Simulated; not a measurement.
**Molecular dynamics, with input and output: CH₆ClFSi (part 1 of 4)**

System: CH₆ClFSi.
Method: UKS PBE-D4/def2-SVP.

It belongs to a series of runs on one base structure; here: dynamics from the highest image of the converged band.

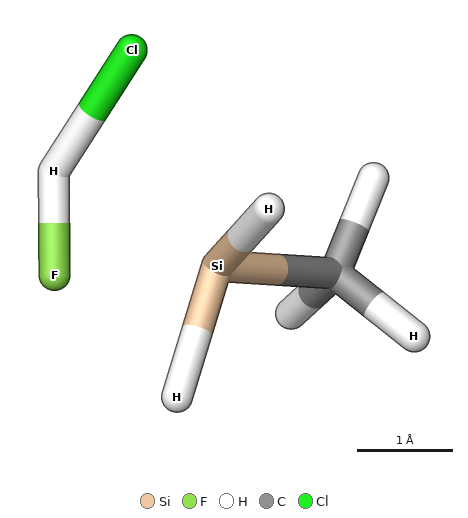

**Figure 1.** The starting structure (stick view, seen at a tilt).

**Key numbers**

| quantity | value |
| --- | --- |
| outcome | finished |
| mean temperature over the second half | 982 K |
| trajectory | 200 steps, 100 fs |
| ensemble | nve |
| temperature in the input | 100.0 K |
| time step | 0.5 fs |
| potential energy (last step) | −24230.7712 eV |
| mean-field energy (last step) | −24230.6086 eV |
| largest force (length of the vector) (last step) | 2.176 eV/Å |
| hardware | 2 threads of Arm Neoverse V1, 24 GiB of memory available, shared host |
| wall time | 8.9 min (CPU time 17 min) |
| peak memory | 0.17 GiB |

**Notes**

So short a trajectory is not equilibrated.

**Input**
```yaml
crystal:
  periodic: [false, false, false]
  atoms:
    - { symbol: Si, position_ang: [-0.415481, 0.195034, -0.603579] }
    - { symbol: F, position_ang: [1.487476, 0.486105, -1.094736] }
    - { symbol: H, position_ang: [-0.434374, -0.537219, -1.921302] }
    - { symbol: H, position_ang: [-1.723083, 0.937514, -0.625026] }
    - { symbol: C, position_ang: [-0.235781, -0.983555, 0.839147] }
    - { symbol: H, position_ang: [1.479584, 1.357261, -0.443091] }
    - { symbol: Cl, position_ang: [0.464406, 2.247717, 0.469573] }
    - { symbol: H, position_ang: [-1.018633, -1.766544, 0.753796] }
    - { symbol: H, position_ang: [0.754062, -1.479759, 0.82128] }
    - { symbol: H, position_ang: [-0.358277, -0.456452, 1.80404] }
magnetization:
  spin_polarized: true
basis:
  gaussian: { orbitals: def2-SVP }
hamiltonian:
  xc: pbe
  dispersion: d4
md:
  timestep: 0.5
  n_steps: 200
  ensemble: nve
  temperature: 100.0
  initial_velocities: maxwell_boltzmann
  seed: 2446
```

Launched with:
```bash
dft run input.yaml --threads 2 --pin off --max-ram 3072MiB --backend cpu --events-out ev --progress --plain --runs-dir out
```

**Output**
```
Engine: dft, aarch64-unknown-linux-gnu
Functional definition: PBE
  parameter kappa = 0.804
  parameter beta = 0.06672455060314922
  exchange = pbe_x(kappa = kappa, mu = beta*pi^2/3)
  correlation = pbe_c(beta = beta)
1045 factors; their error is unknown
mean field evaluation 1: about -24222.6620 eV, gradient 3.9e1 eV
mean field evaluation 2: about -24212.8961 eV, gradient 5.6e1 eV
mean field evaluation 4: about -24229.5508 eV, gradient 5.3e0 eV
mean field evaluation 8: about -24229.6668 eV, gradient 6.2e-2 eV
mean field evaluation 16: about -24229.6019 eV, gradient 1.7e-5 eV
mean field -24229.60191059 eV, -890.4214468001 hartree, gradient 1.7e-5 eV, S^2 0.000000; 0 other end points of the search recorded, 0 dependent functions left out
the calculation of the forces begins
reference -24229.60194299 eV, -890.4214479907 hartree; 26, 26 occupied and 68, 68 virtual orbitals, 1045 factors
md step     0: t =     0.00 fs  T =   100.0 K  F+E_penalty+E_count = -24229.79798117 eV  E_kin = 0.103408 eV  conserved = -24229.69457317 eV  (28 SCF iters)
these checks for a lower state are left out or cut short: starts, cluster_reference, orbital_swaps, neighbouring_geometries, increment
1045 factors; their error is unknown
mean field -24229.59872242 eV, -890.4213296371 hartree, gradient 1.6e-5 eV, S^2 0.000000; 0 other end points of the search recorded, 0 dependent functions left out
the calculation of the forces begins
reference -24229.59875477 eV, -890.4213308260 hartree; 26, 26 occupied and 68, 68 virtual orbitals, 1045 factors
md step     1: t =     0.50 fs  T =    97.0 K  F+E_penalty+E_count = -24229.79482066 eV  E_kin = 0.100307 eV  conserved = -24229.69451323 eV  (30 SCF iters)
[... from here on the SCF iterations and repeated set-up lines of each step are left out, up to the last step ...]
md step     2: t =     1.00 fs  T =    89.1 K  F+E_penalty+E_count = -24229.78648869 eV  E_kin = 0.092106 eV  conserved = -24229.69438244 eV  (30 SCF iters)
md step     3: t =     1.50 fs  T =    78.1 K  F+E_penalty+E_count = -24229.77500380 eV  E_kin = 0.080784 eV  conserved = -24229.69421974 eV  (30 SCF iters)
md step     4: t =     2.00 fs  T =    66.6 K  F+E_penalty+E_count = -24229.76291003 eV  E_kin = 0.068844 eV  conserved = -24229.69406590 eV  (32 SCF iters)
md step     5: t =     2.50 fs  T =    56.7 K  F+E_penalty+E_count = -24229.75263332 eV  E_kin = 0.058680 eV  conserved = -24229.69395368 eV  (26 SCF iters)
md step     6: t =     3.00 fs  T =    50.3 K  F+E_penalty+E_count = -24229.74595040 eV  E_kin = 0.052046 eV  conserved = -24229.69390462 eV  (24 SCF iters)
md step     7: t =     3.50 fs  T =    48.1 K  F+E_penalty+E_count = -24229.74363885 eV  E_kin = 0.049712 eV  conserved = -24229.69392694 eV  (24 SCF iters)
md step     8: t =     4.00 fs  T =    49.6 K  F+E_penalty+E_count = -24229.74534495 eV  E_kin = 0.051330 eV  conserved = -24229.69401463 eV  (26 SCF iters)
md step     9: t =     4.50 fs  T =    53.7 K  F+E_penalty+E_count = -24229.74968450 eV  E_kin = 0.055537 eV  conserved = -24229.69414769 eV  (26 SCF iters)
md step    10: t =     5.00 fs  T =    58.3 K  F+E_penalty+E_count = -24229.75457343 eV  E_kin = 0.060280 eV  conserved = -24229.69429316 eV  (30 SCF iters)
md step    11: t =     5.50 fs  T =    61.3 K  F+E_penalty+E_count = -24229.75775820 eV  E_kin = 0.063348 eV  conserved = -24229.69441021 eV  (30 SCF iters)
md step    12: t =     6.00 fs  T =    60.9 K  F+E_penalty+E_count = -24229.75746126 eV  E_kin = 0.063002 eV  conserved = -24229.69445957 eV  (31 SCF iters)
md step    13: t =     6.50 fs  T =    56.6 K  F+E_penalty+E_count = -24229.75298679 eV  E_kin = 0.058569 eV  conserved = -24229.69441744 eV  (31 SCF iters)
md step    14: t =     7.00 fs  T =    49.1 K  F+E_penalty+E_count = -24229.74506849 eV  E_kin = 0.050779 eV  conserved = -24229.69428993 eV  (31 SCF iters)
md step    15: t =     7.50 fs  T =    40.3 K  F+E_penalty+E_count = -24229.73574740 eV  E_kin = 0.041628 eV  conserved = -24229.69411978 eV  (26 SCF iters)
md step    16: t =     8.00 fs  T =    32.6 K  F+E_penalty+E_count = -24229.72770103 eV  E_kin = 0.033728 eV  conserved = -24229.69397288 eV  (26 SCF iters)
md step    17: t =     8.50 fs  T =    28.3 K  F+E_penalty+E_count = -24229.72322001 eV  E_kin = 0.029310 eV  conserved = -24229.69391017 eV  (24 SCF iters)
md step    18: t =     9.00 fs  T =    28.4 K  F+E_penalty+E_count = -24229.72327441 eV  E_kin = 0.029318 eV  conserved = -24229.69395646 eV  (25 SCF iters)
md step    19: t =     9.50 fs  T =    32.0 K  F+E_penalty+E_count = -24229.72714512 eV  E_kin = 0.033059 eV  conserved = -24229.69408570 eV  (24 SCF iters)
md step    20: t =    10.00 fs  T =    37.3 K  F+E_penalty+E_count = -24229.73281744 eV  E_kin = 0.038580 eV  conserved = -24229.69423703 eV  (30 SCF iters)
md step    21: t =    10.50 fs  T =    42.1 K  F+E_penalty+E_count = -24229.73790359 eV  E_kin = 0.043555 eV  conserved = -24229.69434814 eV  (26 SCF iters)
md step    22: t =    11.00 fs  T =    44.7 K  F+E_penalty+E_count = -24229.74060426 eV  E_kin = 0.046222 eV  conserved = -24229.69438253 eV  (25 SCF iters)
md step    23: t =    11.50 fs  T =    44.4 K  F+E_penalty+E_count = -24229.74028976 eV  E_kin = 0.045950 eV  conserved = -24229.69433926 eV  (26 SCF iters)
md step    24: t =    12.00 fs  T =    41.9 K  F+E_penalty+E_count = -24229.73754872 eV  E_kin = 0.043306 eV  conserved = -24229.69424315 eV  (26 SCF iters)
md step    25: t =    12.50 fs  T =    38.4 K  F+E_penalty+E_count = -24229.73382219 eV  E_kin = 0.039692 eV  conserved = -24229.69413048 eV  (25 SCF iters)
md step    26: t =    13.00 fs  T =    35.6 K  F+E_penalty+E_count = -24229.73084694 eV  E_kin = 0.036812 eV  conserved = -24229.69403454 eV  (26 SCF iters)
md step    27: t =    13.50 fs  T =    35.0 K  F+E_penalty+E_count = -24229.73012190 eV  E_kin = 0.036142 eV  conserved = -24229.69397945 eV  (26 SCF iters)
md step    28: t =    14.00 fs  T =    37.3 K  F+E_penalty+E_count = -24229.73251856 eV  E_kin = 0.038542 eV  conserved = -24229.69397676 eV  (26 SCF iters)
md step    29: t =    14.50 fs  T =    42.6 K  F+E_penalty+E_count = -24229.73808559 eV  E_kin = 0.044059 eV  conserved = -24229.69402651 eV  (25 SCF iters)
md step    30: t =    15.00 fs  T =    50.2 K  F+E_penalty+E_count = -24229.74604267 eV  E_kin = 0.051924 eV  conserved = -24229.69411856 eV  (25 SCF iters)
md step    31: t =    15.50 fs  T =    58.7 K  F+E_penalty+E_count = -24229.75494225 eV  E_kin = 0.060709 eV  conserved = -24229.69423291 eV  (24 SCF iters)
md step    32: t =    16.00 fs  T =    66.4 K  F+E_penalty+E_count = -24229.76298187 eV  E_kin = 0.068636 eV  conserved = -24229.69434549 eV  (31 SCF iters)
md step    33: t =    16.50 fs  T =    71.6 K  F+E_penalty+E_count = -24229.76842163 eV  E_kin = 0.073997 eV  conserved = -24229.69442486 eV  (30 SCF iters)
md step    34: t =    17.00 fs  T =    73.1 K  F+E_penalty+E_count = -24229.77007346 eV  E_kin = 0.075631 eV  conserved = -24229.69444205 eV  (30 SCF iters)
md step    35: t =    17.50 fs  T =    70.9 K  F+E_penalty+E_count = -24229.76774692 eV  E_kin = 0.073367 eV  conserved = -24229.69437968 eV  (31 SCF iters)
md step    36: t =    18.00 fs  T =    66.0 K  F+E_penalty+E_count = -24229.76250075 eV  E_kin = 0.068257 eV  conserved = -24229.69424353 eV  (31 SCF iters)
md step    37: t =    18.50 fs  T =    60.4 K  F+E_penalty+E_count = -24229.75652672 eV  E_kin = 0.062457 eV  conserved = -24229.69406940 eV  (30 SCF iters)
md step    38: t =    19.00 fs  T =    56.7 K  F+E_penalty+E_count = -24229.75257362 eV  E_kin = 0.058657 eV  conserved = -24229.69391699 eV  (24 SCF iters)
md step    39: t =    19.50 fs  T =    57.2 K  F+E_penalty+E_count = -24229.75301988 eV  E_kin = 0.059173 eV  conserved = -24229.69384736 eV  (24 SCF iters)
md step    40: t =    20.00 fs  T =    62.9 K  F+E_penalty+E_count = -24229.75894324 eV  E_kin = 0.065051 eV  conserved = -24229.69389264 eV  (24 SCF iters)
md step    41: t =    20.50 fs  T =    73.1 K  F+E_penalty+E_count = -24229.76963639 eV  E_kin = 0.075599 eV  conserved = -24229.69403771 eV  (24 SCF iters)
md step    42: t =    21.00 fs  T =    85.7 K  F+E_penalty+E_count = -24229.78283918 eV  E_kin = 0.088612 eV  conserved = -24229.69422693 eV  (30 SCF iters)
md step    43: t =    21.50 fs  T =    97.9 K  F+E_penalty+E_count = -24229.79558467 eV  E_kin = 0.101192 eV  conserved = -24229.69439251 eV  (30 SCF iters)
md step    44: t =    22.00 fs  T =   107.1 K  F+E_penalty+E_count = -24229.80524126 eV  E_kin = 0.110757 eV  conserved = -24229.69448443 eV  (30 SCF iters)
md step    45: t =    22.50 fs  T =   112.0 K  F+E_penalty+E_count = -24229.81029734 eV  E_kin = 0.115811 eV  conserved = -24229.69448618 eV  (31 SCF iters)
md step    46: t =    23.00 fs  T =   112.4 K  F+E_penalty+E_count = -24229.81064360 eV  E_kin = 0.116232 eV  conserved = -24229.69441177 eV  (30 SCF iters)
md step    47: t =    23.50 fs  T =   109.4 K  F+E_penalty+E_count = -24229.80738073 eV  E_kin = 0.113087 eV  conserved = -24229.69429329 eV  (31 SCF iters)
md step    48: t =    24.00 fs  T =   104.6 K  F+E_penalty+E_count = -24229.80233879 eV  E_kin = 0.108173 eV  conserved = -24229.69416540 eV  (30 SCF iters)
md step    49: t =    24.50 fs  T =   100.1 K  F+E_penalty+E_count = -24229.79752484 eV  E_kin = 0.103467 eV  conserved = -24229.69405803 eV  (30 SCF iters)
md step    50: t =    25.00 fs  T =    97.3 K  F+E_penalty+E_count = -24229.79464023 eV  E_kin = 0.100649 eV  conserved = -24229.69399141 eV  (31 SCF iters)
md step    51: t =    25.50 fs  T =    97.4 K  F+E_penalty+E_count = -24229.79474338 eV  E_kin = 0.100767 eV  conserved = -24229.69397657 eV  (30 SCF iters)
md step    52: t =    26.00 fs  T =   100.6 K  F+E_penalty+E_count = -24229.79807380 eV  E_kin = 0.104060 eV  conserved = -24229.69401417 eV  (31 SCF iters)
md step    53: t =    26.50 fs  T =   106.3 K  F+E_penalty+E_count = -24229.80404364 eV  E_kin = 0.109949 eV  conserved = -24229.69409449 eV  (31 SCF iters)
md step    54: t =    27.00 fs  T =   113.3 K  F+E_penalty+E_count = -24229.81139770 eV  E_kin = 0.117200 eV  conserved = -24229.69419809 eV  (30 SCF iters)
md step    55: t =    27.50 fs  T =   120.1 K  F+E_penalty+E_count = -24229.81853682 eV  E_kin = 0.124241 eV  conserved = -24229.69429612 eV  (30 SCF iters)
md step    56: t =    28.00 fs  T =   125.4 K  F+E_penalty+E_count = -24229.82397881 eV  E_kin = 0.129623 eV  conserved = -24229.69435592 eV  (30 SCF iters)
md step    57: t =    28.50 fs  T =   128.1 K  F+E_penalty+E_count = -24229.82686737 eV  E_kin = 0.132517 eV  conserved = -24229.69435053 eV  (31 SCF iters)
md step    58: t =    29.00 fs  T =   128.7 K  F+E_penalty+E_count = -24229.82737041 eV  E_kin = 0.133097 eV  conserved = -24229.69427329 eV  (30 SCF iters)
md step    59: t =    29.50 fs  T =   128.2 K  F+E_penalty+E_count = -24229.82676004 eV  E_kin = 0.132612 eV  conserved = -24229.69414757 eV  (30 SCF iters)
md step    60: t =    30.00 fs  T =   128.6 K  F+E_penalty+E_count = -24229.82703087 eV  E_kin = 0.133007 eV  conserved = -24229.69402340 eV  (30 SCF iters)
md step    61: t =    30.50 fs  T =   131.7 K  F+E_penalty+E_count = -24229.83011770 eV  E_kin = 0.136159 eV  conserved = -24229.69395862 eV  (30 SCF iters)
md step    62: t =    31.00 fs  T =   138.3 K  F+E_penalty+E_count = -24229.83703041 eV  E_kin = 0.143046 eV  conserved = -24229.69398486 eV  (30 SCF iters)
md step    63: t =    31.50 fs  T =   148.2 K  F+E_penalty+E_count = -24229.84737583 eV  E_kin = 0.153287 eV  conserved = -24229.69408847 eV  (29 SCF iters)
md step    64: t =    32.00 fs  T =   159.9 K  F+E_penalty+E_count = -24229.85955650 eV  E_kin = 0.165337 eV  conserved = -24229.69421962 eV  (30 SCF iters)
md step    65: t =    32.50 fs  T =   171.4 K  F+E_penalty+E_count = -24229.87153698 eV  E_kin = 0.177219 eV  conserved = -24229.69431819 eV  (30 SCF iters)
md step    66: t =    33.00 fs  T =   181.2 K  F+E_penalty+E_count = -24229.88175656 eV  E_kin = 0.187410 eV  conserved = -24229.69434657 eV  (30 SCF iters)
md step    67: t =    33.50 fs  T =   189.0 K  F+E_penalty+E_count = -24229.88972368 eV  E_kin = 0.195422 eV  conserved = -24229.69430120 eV  (30 SCF iters)
md step    68: t =    34.00 fs  T =   195.2 K  F+E_penalty+E_count = -24229.89609196 eV  E_kin = 0.201885 eV  conserved = -24229.69420661 eV  (29 SCF iters)
md step    69: t =    34.50 fs  T =   201.3 K  F+E_penalty+E_count = -24229.90230367 eV  E_kin = 0.208205 eV  conserved = -24229.69409857 eV  (31 SCF iters)
md step    70: t =    35.00 fs  T =   208.9 K  F+E_penalty+E_count = -24229.91004496 eV  E_kin = 0.216036 eV  conserved = -24229.69400903 eV  (30 SCF iters)
md step    71: t =    35.50 fs  T =   219.3 K  F+E_penalty+E_count = -24229.92074173 eV  E_kin = 0.226783 eV  conserved = -24229.69395866 eV  (30 SCF iters)
md step    72: t =    36.00 fs  T =   233.3 K  F+E_penalty+E_count = -24229.93522013 eV  E_kin = 0.241264 eV  conserved = -24229.69395612 eV  (30 SCF iters)
md step    73: t =    36.50 fs  T =   251.0 K  F+E_penalty+E_count = -24229.95355516 eV  E_kin = 0.259555 eV  conserved = -24229.69400032 eV  (31 SCF iters)
md step    74: t =    37.00 fs  T =   271.7 K  F+E_penalty+E_count = -24229.97507835 eV  E_kin = 0.280995 eV  conserved = -24229.69408303 eV  (31 SCF iters)
md step    75: t =    37.50 fs  T =   294.3 K  F+E_penalty+E_count = -24229.99850950 eV  E_kin = 0.304320 eV  conserved = -24229.69418977 eV  (30 SCF iters)
md step    76: t =    38.00 fs  T =   317.1 K  F+E_penalty+E_count = -24230.02219518 eV  E_kin = 0.327895 eV  conserved = -24229.69430004 eV  (30 SCF iters)
md step    77: t =    38.50 fs  T =   338.5 K  F+E_penalty+E_count = -24230.04444632 eV  E_kin = 0.350058 eV  conserved = -24229.69438832 eV  (31 SCF iters)
md step    78: t =    39.00 fs  T =   357.3 K  F+E_penalty+E_count = -24230.06394942 eV  E_kin = 0.369522 eV  conserved = -24229.69442720 eV  (30 SCF iters)
md step    79: t =    39.50 fs  T =   373.1 K  F+E_penalty+E_count = -24230.08018080 eV  E_kin = 0.385782 eV  conserved = -24229.69439874 eV  (30 SCF iters)
md step    80: t =    40.00 fs  T =   386.2 K  F+E_penalty+E_count = -24230.09367632 eV  E_kin = 0.399372 eV  conserved = -24229.69430442 eV  (30 SCF iters)
md step    81: t =    40.50 fs  T =   398.2 K  F+E_penalty+E_count = -24230.10599052 eV  E_kin = 0.411819 eV  conserved = -24229.69417134 eV  (30 SCF iters, 3 dispersion substeps)
md step    82: t =    41.00 fs  T =   411.2 K  F+E_penalty+E_count = -24230.11924815 eV  E_kin = 0.425199 eV  conserved = -24229.69404937 eV  (29 SCF iters, 3 dispersion substeps)
md step    83: t =    41.50 fs  T =   426.8 K  F+E_penalty+E_count = -24230.13537266 eV  E_kin = 0.441383 eV  conserved = -24229.69398999 eV  (29 SCF iters, 3 dispersion substeps)
md step    84: t =    42.00 fs  T =   446.1 K  F+E_penalty+E_count = -24230.15530970 eV  E_kin = 0.461291 eV  conserved = -24229.69401833 eV  (30 SCF iters, 3 dispersion substeps)
md step    85: t =    42.50 fs  T =   468.6 K  F+E_penalty+E_count = -24230.17864361 eV  E_kin = 0.484524 eV  conserved = -24229.69412004 eV  (30 SCF iters, 3 dispersion substeps)
md step    86: t =    43.00 fs  T =   492.8 K  F+E_penalty+E_count = -24230.20381323 eV  E_kin = 0.509563 eV  conserved = -24229.69424986 eV  (30 SCF iters, 3 dispersion substeps)
md step    87: t =    43.50 fs  T =   516.8 K  F+E_penalty+E_count = -24230.22879507 eV  E_kin = 0.534437 eV  conserved = -24229.69435789 eV  (30 SCF iters, 3 dispersion substeps)
md step    88: t =    44.00 fs  T =   539.1 K  F+E_penalty+E_count = -24230.25186881 eV  E_kin = 0.557456 eV  conserved = -24229.69441303 eV  (30 SCF iters, 3 dispersion substeps)
md step    89: t =    44.50 fs  T =   558.7 K  F+E_penalty+E_count = -24230.27210739 eV  E_kin = 0.577694 eV  conserved = -24229.69441330 eV  (30 SCF iters, 3 dispersion substeps)
md step    90: t =    45.00 fs  T =   575.5 K  F+E_penalty+E_count = -24230.28944907 eV  E_kin = 0.595075 eV  conserved = -24229.69437441 eV  (30 SCF iters, 3 dispersion substeps)
md step    91: t =    45.50 fs  T =   590.0 K  F+E_penalty+E_count = -24230.30446451 eV  E_kin = 0.610145 eV  conserved = -24229.69432000 eV  (30 SCF iters, 3 dispersion substeps)
md step    92: t =    46.00 fs  T =   603.2 K  F+E_penalty+E_count = -24230.31800190 eV  E_kin = 0.623733 eV  conserved = -24229.69426928 eV  (30 SCF iters, 3 dispersion substeps)
md step    93: t =    46.50 fs  T =   615.7 K  F+E_penalty+E_count = -24230.33087638 eV  E_kin = 0.636642 eV  conserved = -24229.69423481 eV  (30 SCF iters, 3 dispersion substeps)
md step    94: t =    47.00 fs  T =   628.0 K  F+E_penalty+E_count = -24230.34366194 eV  E_kin = 0.649439 eV  conserved = -24229.69422294 eV  (30 SCF iters, 3 dispersion substeps)
md step    95: t =    47.50 fs  T =   640.5 K  F+E_penalty+E_count = -24230.35658190 eV  E_kin = 0.662347 eV  conserved = -24229.69423463 eV  (30 SCF iters, 3 dispersion substeps)
md step    96: t =    48.00 fs  T =   653.0 K  F+E_penalty+E_count = -24230.36947893 eV  E_kin = 0.675210 eV  conserved = -24229.69426935 eV  (30 SCF iters, 3 dispersion substeps)
md step    97: t =    48.50 fs  T =   664.9 K  F+E_penalty+E_count = -24230.38184377 eV  E_kin = 0.687524 eV  conserved = -24229.69431988 eV  (30 SCF iters, 3 dispersion substeps)
md step    98: t =    49.00 fs  T =   675.5 K  F+E_penalty+E_count = -24230.39292820 eV  E_kin = 0.698555 eV  conserved = -24229.69437354 eV  (31 SCF iters, 3 dispersion substeps)
md step    99: t =    49.50 fs  T =   684.2 K  F+E_penalty+E_count = -24230.40194702 eV  E_kin = 0.707534 eV  conserved = -24229.69441327 eV  (30 SCF iters, 3 dispersion substeps)
md step   100: t =    50.00 fs  T =   690.4 K  F+E_penalty+E_count = -24230.40835389 eV  E_kin = 0.713934 eV  conserved = -24229.69441996 eV  (30 SCF iters, 3 dispersion substeps)
md step   101: t =    50.50 fs  T =   694.1 K  F+E_penalty+E_count = -24230.41212966 eV  E_kin = 0.717748 eV  conserved = -24229.69438139 eV  (30 SCF iters, 3 dispersion substeps)
md step   102: t =    51.00 fs  T =   695.9 K  F+E_penalty+E_count = -24230.41395811 eV  E_kin = 0.719657 eV  conserved = -24229.69430086 eV  (30 SCF iters, 3 dispersion substeps)
md step   103: t =    51.50 fs  T =   697.2 K  F+E_penalty+E_count = -24230.41515658 eV  E_kin = 0.720954 eV  conserved = -24229.69420267 eV  (29 SCF iters, 3 dispersion substeps)
```
